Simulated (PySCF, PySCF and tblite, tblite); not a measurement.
# C₅H₅F₃Si: a path driven as a shift of bonds, and NMR exchange

Aim: the barrier and rate of a shift of bonds in C₅H₅F₃Si (`F[Si](F)(F)C1C=CC=C1`), and what it does to NMR lines.

Computed with tblite 0.8.0 (tight binding) and PySCF 2.14.0 (DFT, with response routines of our own); each step states its level. Atoms count from 0 throughout.

### Step 1. The molecule as given

14 atoms, charge 0, multiplicity 1; geometry from: force field or distance geometry start.

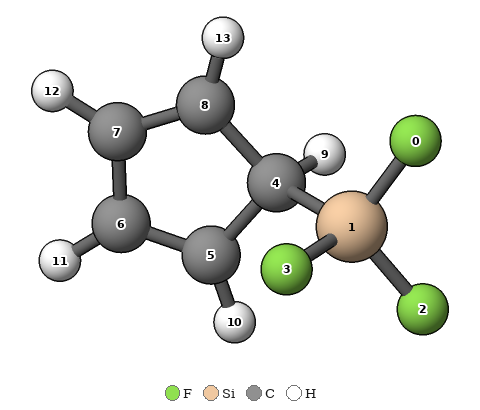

The starting geometry (fluorine green, silicon light orange, carbon grey, hydrogen white), atoms numbered.

### Step 2. GFN2-xTB relaxation, start minimum

What the job is given:

```
{"job": {"xc": "GFN2-xTB", "basis": "xTB", "kind": "relax"}, "charge": 0, "multiplicity": 1}
F      2.996900    -0.076500    -0.936500
Si     2.012700     0.087000     0.322900
F      2.614000    -0.782400     1.556200
F      1.943400     1.633600     0.750300
C      0.304200    -0.570500    -0.108300
C     -0.751000    -0.477000     0.974400
C     -1.822100     0.186100     0.521200
C     -1.605600     0.575600    -0.839600
C     -0.398000     0.151200    -1.247500
H      0.414400    -1.624500    -0.392800
H     -0.647800    -0.896300     1.967900
H     -2.728700     0.388200     1.083000
H     -2.341400     1.107300    -1.430200
H      0.008200     0.297900    -2.243200
```

Command:

```
> OMP_NUM_THREADS=1 python ens_run.py task.json out
```

One launch serves the whole session.

Standard output:

```text
step      E/eV     max force
  0    -797.70442    1.189
  1    -797.75440    0.658
  2    -797.79239    0.961
  3    -797.81330    0.590
  4    -797.82544    0.185
  5    -797.82910    0.200
  6    -797.83712    0.254
  7    -797.83947    0.141
  8    -797.84056    0.069
  9    -797.84121    0.060
 10    -797.84192    0.061
 11    -797.84243    0.061
 12    -797.84290    0.058
 13    -797.84336    0.063
 14    -797.84390    0.069
 15    -797.84448    0.065
 16    -797.84506    0.062
 17    -797.84564    0.058
 18    -797.84632    0.086
 19    -797.84722    0.094
 20    -797.84830    0.088
 21    -797.84932    0.078
 22    -797.85016    0.072
 23    -797.85099    0.074
 24    -797.85215    0.090
 25    -797.85354    0.101
 26    -797.85459    0.067
 27    -797.85511    0.049
 28    -797.85540    0.038
 29    -797.85565    0.046
 30    -797.85591    0.049
 31    -797.85615    0.052
 32    -797.85636    0.041
 33    -797.85659    0.044
 34    -797.85681    0.038
 35    -797.85695    0.026
 36    -797.85702    0.021
 37    -797.85706    0.016
 38    -797.85710    0.019
 39    -797.85715    0.017
 40    -797.85719    0.013
 41    -797.85720    0.006
 42    -797.85721    0.006
 43    -797.85721    0.005
 44    -797.85722    0.005
 45    -797.85722    0.005
 46    -797.85723    0.004
 47    -797.85723    0.003
 48    -797.85723    0.002
```

Relaxing gained 0.153 eV and moved the atoms by 0.13 Å on average (rms).

### Step 3. Relaxed scan, to the middle

What the job is given:

```
{"job": {"xc": "GFN2-xTB", "basis": "xTB", "coordinate": [["d", [1, 4], 1], ["d", [1, 8], -1]], "kind": "drive"}, "charge": 0, "multiplicity": 1}
F      2.972592     0.049773    -0.847804
Si     1.889446     0.085619     0.312747
F      2.601179    -0.624789     1.541642
F      1.793036     1.611145     0.727981
C      0.241218    -0.689906    -0.160554
C     -0.746866    -0.547646     0.953905
C     -1.761623     0.231997     0.551062
C     -1.551691     0.620168    -0.821409
C     -0.407073     0.080653    -1.267106
H      0.403859    -1.736137    -0.431824
H     -0.612437    -1.009408     1.913760
H     -2.615826     0.524136     1.134378
H     -2.230645     1.236249    -1.382456
H      0.024152     0.167672    -2.246487
```

Standard output:

```text
point  coordinate     E/eV
  0     -0.774     -797.83174
  1     -0.640     -797.75797
  2     -0.500     -797.63917
  3     -0.350     -797.49484
  4     -0.189     -797.35326
  5     -0.017     -797.25535
```

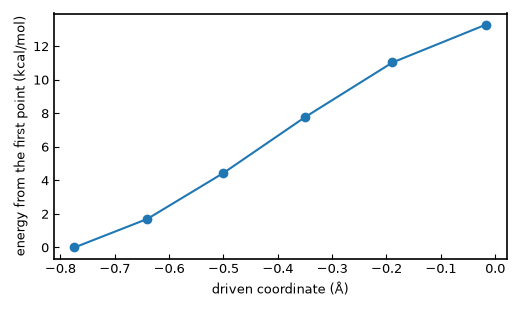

Energy along the scan.

### Step 4. Relaxed scan, from the middle, back

What the job is given:

```
{"job": {"xc": "GFN2-xTB", "basis": "xTB", "coordinate": [["d", [1, 4], 1], ["d", [1, 8], -1]], "kind": "drive"}, "charge": 0, "multiplicity": 1}
F      2.654861     0.363358    -1.107425
Si     1.560985     0.296053     0.051755
F      2.457094    -0.309073     1.235001
F      1.318461     1.762730     0.612521
C      0.080820    -1.082931    -0.055051
C     -0.891481    -0.818348     0.935758
C     -1.627575     0.292125     0.563338
C     -1.174829     0.760833    -0.662790
C     -0.098357    -0.035333    -1.092545
H      0.521976    -2.048534    -0.232127
H     -1.009428    -1.383197     1.841160
H     -2.425064     0.726626     1.137113
H     -1.549113     1.622627    -1.183921
H      0.204128    -0.146255    -2.120083
```

Standard output:

```text
point  coordinate     E/eV
  0     -0.164     -797.33555
  1     -0.284     -797.43480
  2     -0.398     -797.54289
  3     -0.508     -797.64772
  4     -0.611     -797.73738
  5     -0.710     -797.80283
  6     -0.808     -797.84199
  7     -0.905     -797.85523
```

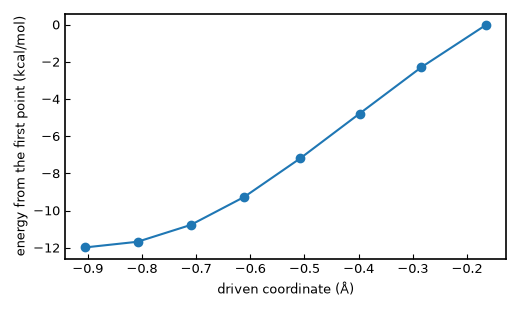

Energy along the scan.

### Step 5. Relaxed scan, from the middle, on

job is that of step 4.

Standard output:

```text
point  coordinate     E/eV
  0      0.101     -797.23793
  1      0.242     -797.28221
  2      0.378     -797.52272
  3      0.491     -797.63290
  4      0.599     -797.72772
  5      0.702     -797.79848
  6      0.804     -797.84098
  7      0.905     -797.85524
```

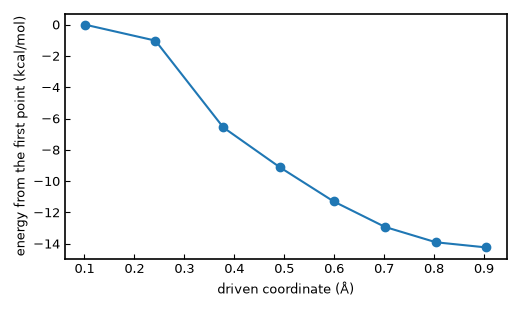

Energy along the scan.

### Step 6. Nudged elastic band, leg 1

What the job is given:

```
{"job": {"xc": "GFN2-xTB", "basis": "xTB", "kind": "neb"}, "charge": 0, "multiplicity": 1}
F      2.982329     0.045146    -0.828958
Si     1.890001     0.081984     0.322923
F      2.591803    -0.628245     1.557571
F      1.791440     1.607663     0.736981
C      0.244880    -0.692602    -0.163412
C     -0.754091    -0.546662     0.940914
C     -1.763710     0.233653     0.526603
C     -1.539649     0.619138    -0.844404
C     -0.391566     0.076865    -1.277716
H      0.408886    -1.739741    -0.430840
H     -0.630225    -1.006505     1.903099
H     -2.623129     0.528340     1.100912
H     -2.211968     1.235622    -1.413009
H      0.049279     0.161133    -2.253008
```

Standard output:

```text
image   E - E0 / eV
  0       0.0000
  1       0.1118
  2       0.6283
  3       0.1529
  4       0.0399
  5       0.0117
  6      -0.0000
```

The run did not converge, so its numbers are no properties of the molecule.

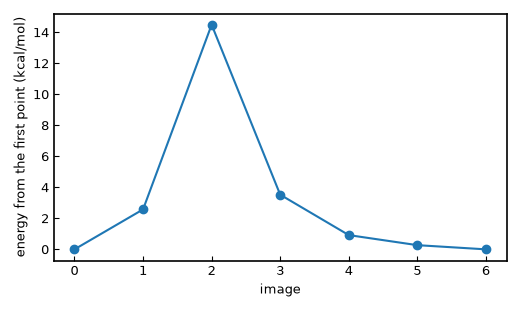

Energy along the band.

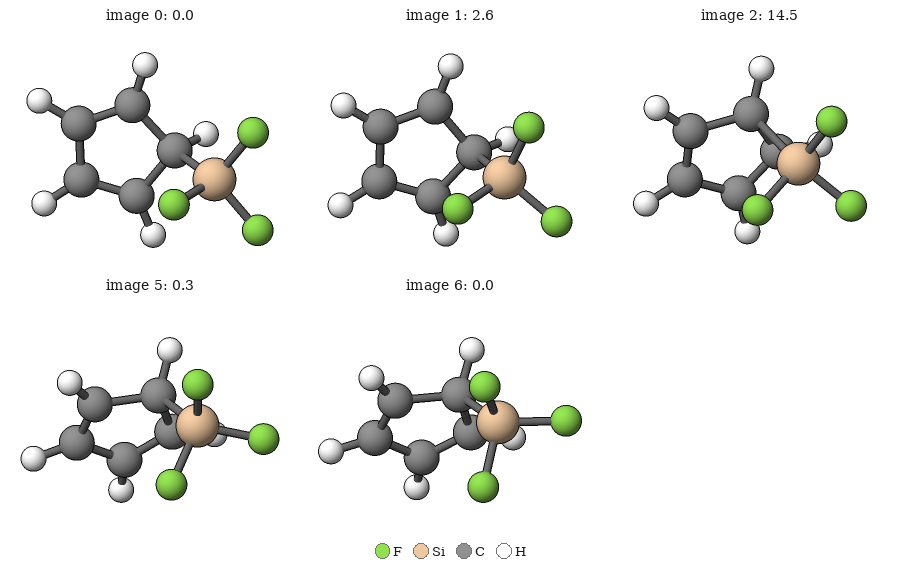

Images along the band, with energies in kcal/mol.

### Step 7. Saddle search, leg 1

What the job is given:

```
{"job": {"xc": "GFN2-xTB", "basis": "xTB", "kind": "saddle"}, "charge": 0, "multiplicity": 1}
F      2.689440     0.424804    -1.107152
Si     1.557077     0.339973     0.014518
F      2.405698    -0.326472     1.197076
F      1.333798     1.792094     0.620767
C      0.049267    -1.113176    -0.040061
C     -0.909073    -0.841089     0.935119
C     -1.628191     0.297478     0.565192
C     -1.162677     0.765773    -0.641902
C     -0.072499    -0.046487    -1.067630
H      0.543312    -2.058003    -0.183759
H     -1.056251    -1.410991     1.833728
H     -2.422852     0.734919     1.140308
H     -1.509090     1.638625    -1.162639
H      0.182041    -0.197449    -2.103566
```

Standard output:

```text
step      E/eV     max force
  0    -797.23793   0.0595
  1    -797.24269   0.1106
  2    -797.23964   0.0292
  3    -797.24270   0.0564
  4    -797.24614   0.0770
  5    -797.24993   0.0845
  6    -797.25398   0.0493
  7    -797.25881   0.1299
  8    -797.25619   0.0261
  9    -797.25907   0.0458
 10    -797.26176   0.0531
 11    -797.26421   0.0315
 12    -797.26677   0.0809
 13    -797.26541   0.0168
 14    -797.26685   0.0276
 15    -797.26801   0.0321
 16    -797.26888   0.0177
 17    -797.26945   0.0483
 18    -797.26923   0.0071
 19    -797.26951   0.0158
 20    -797.26960   0.0116
 21    -797.26960   0.0000
lowest wavenumbers (cm-1): -257.0 46.0 138.2 165.8 198.3 221.7
```

Point group Cs; 1 imaginary mode, 257i cm⁻¹, carried by C4, C8, Si1, F2. Steps downhill from it reached both ends.

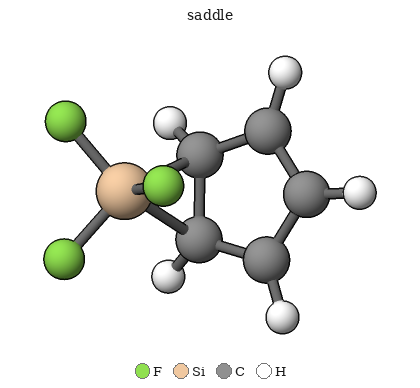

The saddle point.

### Step 8. DFT refinement, start: PBE0-D3(BJ)/def2-SVP

What the job is given:

```
{"job": {"xc": "PBE0", "basis": "def2-SVP", "kind": "refine"}, "charge": 0, "multiplicity": 1}
F      2.972592     0.049773    -0.847804
Si     1.889446     0.085619     0.312747
F      2.601179    -0.624789     1.541642
F      1.793036     1.611145     0.727981
C      0.241218    -0.689906    -0.160554
C     -0.746866    -0.547646     0.953905
C     -1.761623     0.231997     0.551062
C     -1.551691     0.620168    -0.821409
C     -0.407073     0.080653    -1.267106
H      0.403859    -1.736137    -0.431824
H     -0.612437    -1.009408     1.913760
H     -2.615826     0.524136     1.134378
H     -2.230645     1.236249    -1.382456
H      0.024152     0.167672    -2.246487
```

Standard output:

```text
step      E/eV     max force
  0    -21269.44024   0.8224
  1    -21269.54763   0.5586
  2    -21269.56943   0.1266
  3    -21269.57534   0.1762
  4    -21269.57712   0.1140
  5    -21269.57719   0.1723
  6    -21269.57812   0.0314
  7    -21269.57823   0.0288
  8    -21269.57824   0.0067
```

Run time: 2.3 min. Hardware: 1 thread of Arm Neoverse V1, shared host; peak memory 0.63 GiB.

Relaxing gained 0.138 eV and moved the atoms by 0.15 Å on average (rms).

DFT refinement, saddle of leg 1: PBE0-D3(BJ)/def2-SVP:

What the job is given:

```
{"job": {"xc": "PBE0", "basis": "def2-SVP", "kind": "refine"}, "charge": 0, "multiplicity": 1}
F      2.470396     0.987834    -1.061717
Si     1.557369     0.277932     0.044142
F      2.696989    -0.574321     0.775881
F      1.197437     1.432444     1.070042
C      0.059811    -1.100851     0.035231
C     -0.920806    -0.736624     0.980622
C     -1.615804     0.367028     0.511439
C     -1.132815     0.724371    -0.737646
C     -0.079111    -0.143413    -1.090799
H      0.483572    -2.086362    -0.055085
H     -1.070222    -1.222872     1.926597
H     -2.405268     0.871117     1.037462
H     -1.472605     1.550066    -1.334639
H      0.231057    -0.346348    -2.101530
```

Standard output:

```text
step      E/eV     max force
  0    -21268.94376   0.8713
  1    -21269.06558   0.3325
  2    -21269.06653   0.1869
  3    -21269.07556   0.0909
  4    -21269.07591   0.0305
  5    -21269.07593   0.0583
  6    -21269.07607   0.0127
```

It took 1.9 min on 1 thread of Arm Neoverse V1, shared host; peak memory 0.63 GiB.

Gain 0.132 eV; displacement 0.07 Å root mean square.

### Step 9. Shieldings, start: PBE0/pcSseg-1 in chloroform

What the job is given:

```
{"job": {"kind": "nmr", "xc": "PBE0", "basis": "pcSseg-1", "solvent": "chloroform", "pop": false}, "charge": 0, "multiplicity": 1}
F      2.831499     0.130239    -0.901009
Si     1.766446     0.114365     0.299021
F      2.491144    -0.596875     1.540788
F      1.486077     1.633270     0.710198
C      0.224169    -0.797025    -0.183838
C     -0.717732    -0.613188     0.954470
C     -1.674451     0.274350     0.577604
C     -1.457198     0.660003    -0.802533
C     -0.366203     0.011323    -1.286192
H      0.517412    -1.832826    -0.425579
H     -0.604646    -1.088087     1.929356
H     -2.481109     0.648448     1.209636
H     -2.075775     1.366798    -1.357286
H      0.059688     0.088731    -2.286804
```

Standard output:

```text
coarse grid: 13416 points
cycle   1  E = -781.8467563928  dE =  1.298e+00  |g| = 8.800e-01  |ddm| = 3.613e+00
cycle   2  E = -781.7414123371  dE =  1.053e-01  |g| = 1.245e+00  |ddm| = 1.371e+00
cycle   3  E = -781.9767275228  dE = -2.353e-01  |g| = 7.480e-02  |ddm| = 7.900e-01
cycle   4  E = -781.9776753868  dE = -9.479e-04  |g| = 4.113e-02  |ddm| = 8.999e-02
cycle   5  E = -781.9780711263  dE = -3.957e-04  |g| = 1.016e-02  |ddm| = 3.773e-02
cycle   6  E = -781.9780938655  dE = -2.274e-05  |g| = 3.149e-03  |ddm| = 1.020e-02
cycle   7  E = -781.9780962963  dE = -2.431e-06  |g| = 2.019e-04  |ddm| = 2.851e-03
final grid: 129640 points
cycle   8  E = -782.0472331251  dE = -3.755e-05  |g| = 6.164e-03  |ddm| = 3.068e-02
cycle   9  E = -782.0472303101  dE =  2.815e-06  |g| = 7.087e-03  |ddm| = 1.210e-02
cycle  10  E = -782.0472433712  dE = -1.306e-05  |g| = 3.880e-04  |ddm| = 6.409e-03
cycle  11  E = -782.0472433880  dE = -1.685e-08  |g| = 1.857e-04  |ddm| = 3.242e-04
cycle  12  E = -782.0472433929  dE = -4.862e-09  |g| = 3.951e-05  |ddm| = 1.179e-04
cycle  13  E = -782.0472433931  dE = -2.281e-10  |g| = 9.712e-06  |ddm| = 3.906e-05
converged SCF energy = -782.0472433931

GIAO shielding tensors (ppm)
atom      isotropic    diamagn.    paramagn.     s11        s22        s33       span
  0 F      309.586     469.432    -159.847    243.403    288.444    396.911    153.508
  1 Si     411.302     876.673    -465.371    380.186    394.628    459.092     78.907
  2 F      309.604     469.361    -159.756    243.901    288.343    396.570    152.669
  3 F      350.547     470.123    -119.576    308.923    315.296    427.421    118.498
  4 C      136.007     257.843    -121.836    114.895    139.840    153.287     38.392
  5 C       49.309     255.785    -206.476    -55.028     44.887    158.068    213.096
  6 C       39.011     253.285    -214.274    -64.414     32.035    149.412    213.827
  7 C       38.982     253.273    -214.291    -64.393     31.915    149.423    213.816
  8 C       49.532     255.983    -206.451    -54.541     45.006    158.131    212.672
  9 H       27.123      29.823      -2.700     23.234     24.547     33.588     10.354
 10 H       24.396      31.524      -7.128     22.145     24.437     26.606      4.461
 11 H       23.896      30.345      -6.450     22.136     22.790     26.761      4.625
 12 H       23.896      30.358      -6.461     22.129     22.781     26.778      4.649
 13 H       24.410      31.592      -7.182     22.118     24.439     26.674      4.556
```

Wall time 22 s (1 thread of Arm Neoverse V1, shared host); peak memory 1 GiB.

This run: HOMO -6.91 eV, LUMO -0.90 eV; dipole 2.54 D.

### Step 10. Shieldings, saddle of leg 1: PBE0/pcSseg-1 in chloroform

What the job is given:

```
{"job": {"kind": "nmr", "xc": "PBE0", "basis": "pcSseg-1", "solvent": "chloroform", "pop": false}, "charge": 0, "multiplicity": 1}
F      2.383323     0.991931    -1.093158
Si     1.501829     0.292910     0.066644
F      2.628784    -0.616994     0.782611
F      1.106248     1.446446     1.105809
C      0.034133    -1.139832    -0.001690
C     -0.906963    -0.748042     0.979006
C     -1.604459     0.370800     0.511666
C     -1.119024     0.721243    -0.753592
C     -0.105113    -0.192332    -1.120392
H      0.557054    -2.096658    -0.050189
H     -1.014191    -1.211863     1.959144
H     -2.348385     0.931054     1.077707
H     -1.418321     1.588328    -1.341941
H      0.305087    -0.336993    -2.121625
```

Standard output:

```text
coarse grid: 13416 points
cycle   1  E = -781.8225599437  dE =  1.411e+00  |g| = 8.964e-01  |ddm| = 3.629e+00
cycle   2  E = -781.6977540705  dE =  1.248e-01  |g| = 1.296e+00  |ddm| = 1.510e+00
cycle   3  E = -781.9577012054  dE = -2.599e-01  |g| = 8.286e-02  |ddm| = 9.021e-01
cycle   4  E = -781.9590387835  dE = -1.338e-03  |g| = 3.985e-02  |ddm| = 1.133e-01
cycle   5  E = -781.9594189218  dE = -3.801e-04  |g| = 8.951e-03  |ddm| = 4.149e-02
cycle   6  E = -781.9594370571  dE = -1.814e-05  |g| = 2.353e-03  |ddm| = 9.965e-03
cycle   7  E = -781.9594384201  dE = -1.363e-06  |g| = 1.896e-04  |ddm| = 2.489e-03
final grid: 129640 points
cycle   8  E = -782.0268131912  dE = -3.801e-05  |g| = 6.446e-03  |ddm| = 3.077e-02
cycle   9  E = -782.0268095355  dE =  3.656e-06  |g| = 7.549e-03  |ddm| = 1.256e-02
cycle  10  E = -782.0268243009  dE = -1.477e-05  |g| = 5.637e-04  |ddm| = 6.734e-03
cycle  11  E = -782.0268243381  dE = -3.711e-08  |g| = 2.423e-04  |ddm| = 5.179e-04
cycle  12  E = -782.0268243469  dE = -8.845e-09  |g| = 3.807e-05  |ddm| = 1.603e-04
cycle  13  E = -782.0268243471  dE = -2.235e-10  |g| = 1.720e-05  |ddm| = 4.422e-05
converged SCF energy = -782.0268243471

GIAO shielding tensors (ppm)
atom      isotropic    diamagn.    paramagn.     s11        s22        s33       span
  0 F      291.348     469.712    -178.364    222.421    269.801    381.822    159.400
  1 Si     441.125     873.730    -432.604    411.994    424.644    486.738     74.744
  2 F      291.743     469.664    -177.921    222.883    270.053    382.293    159.409
  3 F      384.806     469.099     -84.293    342.548    350.904    460.968    118.420
  4 C       94.298     259.402    -165.104     30.549     90.268    162.078    131.528
  5 C       42.863     252.414    -209.552    -45.605      9.033    165.161    210.766
  6 C       41.247     253.329    -212.082    -49.516     13.303    159.953    209.469
  7 C       42.928     252.467    -209.539    -45.210      9.055    164.940    210.150
  8 C       93.369     259.435    -166.066     28.803     89.138    162.167    133.364
  9 H       25.181      31.773      -6.592     21.857     25.014     28.673      6.816
 10 H       23.747      30.646      -6.899     21.393     23.824     26.025      4.632
 11 H       23.507      30.052      -6.545     21.416     24.365     24.741      3.325
 12 H       23.746      30.658      -6.911     21.387     23.804     26.047      4.660
 13 H       25.146      31.796      -6.650     21.864     25.008     28.565      6.702
```

Wall time 22 s (1 thread of Arm Neoverse V1, shared host); peak memory 0.93 GiB.

In short: HOMO -7.45 eV, LUMO -0.75 eV; dipole 3.16 D.

(Part 1 of 2 ends here.)
